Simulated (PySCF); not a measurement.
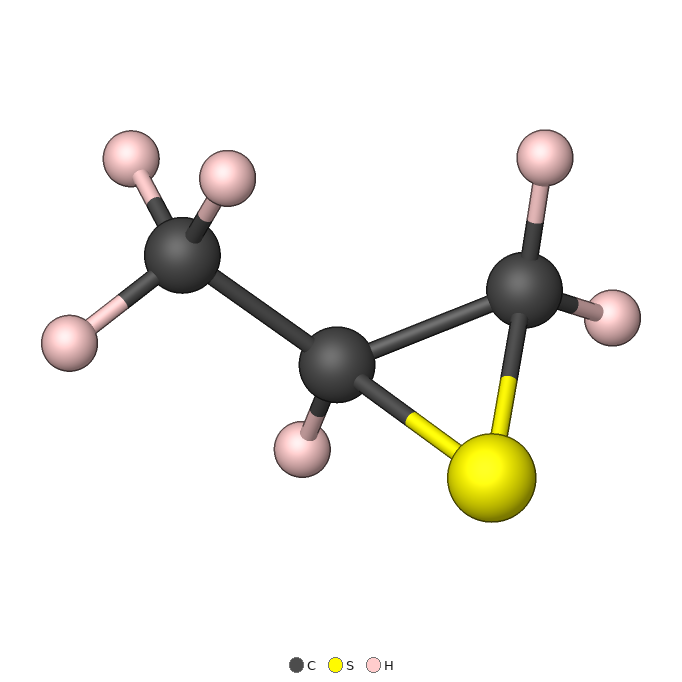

Simulated data, not a measurement (program: PySCF).

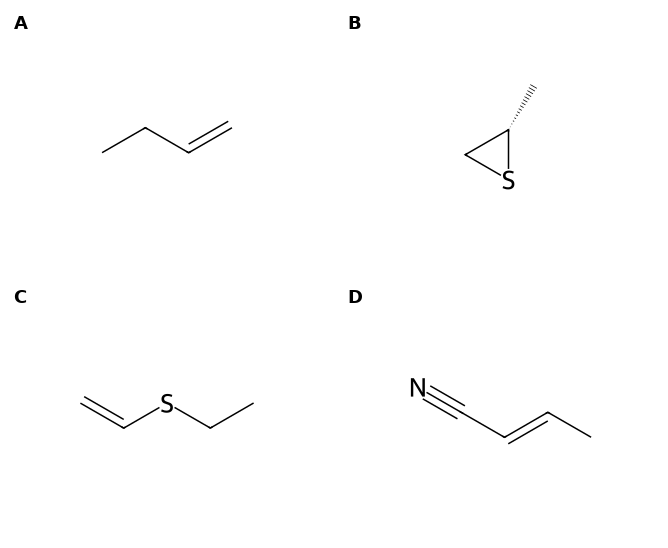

The first picture shows one of the molecules drawn in the second. Which?

Answer. B, `C[C@H]1CS1`.

Run times: 4 timed runs behind this (inputs of 10 to 13 atoms) needed 45 s to 1.7 min of wall time each, on one thread of Intel Xeon 6975P-C or Intel Xeon Platinum 8488C. The hosts were shared, so the times are rough.
